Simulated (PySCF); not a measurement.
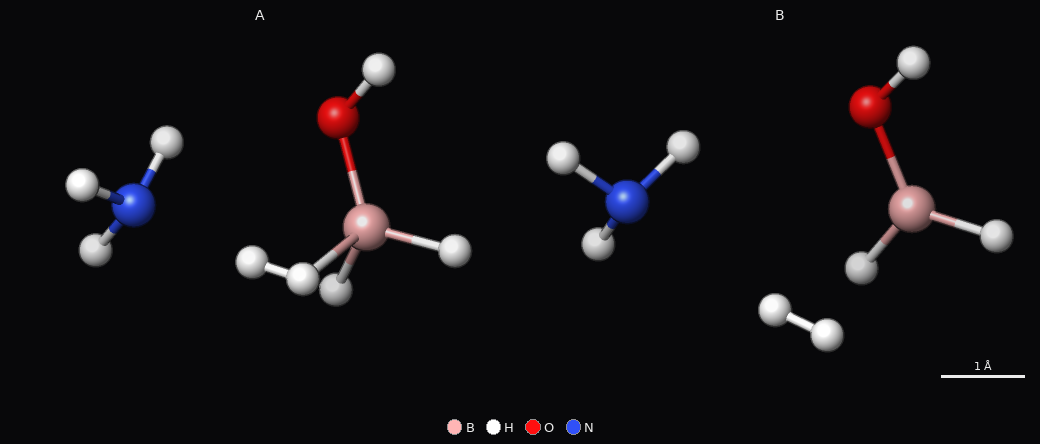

Two geometries of BNH8O (started from a transition state, displaced along its imaginary mode), drawn at one scale. One is the start of a relaxation, the other its converged end. A ball-and-stick model, seen face on.

Theory: RKS PBE0-D4/def2-TZVP, density fitting in PySCF. 

> Which one is relaxed?

Structure B is the relaxed one. An H atom moves most after the best rigid fit: 1.13 Å. Largest moves by element: H 1.13 Å, B 0.58 Å, N 0.32 Å, O 0.22 Å. Near-neighbour distances that change, for instance: B–H 1.490 → 3.057 Å, B–H 1.687 → 2.996 Å, H–N 0.939 → 1.014 Å, H–H 0.693 → 0.751 Å. Bond angles that change, for instance: H–B–H 115.0° → 122.7°, H–N–H 112.1° → 107.1°, H–N–H 111.4° → 107.6°. After 25 geometry steps the energy has fallen by 20.6 kcal/mol. The run took 2.2 min on 4 threads of AMD EPYC 7B13 (shared host).
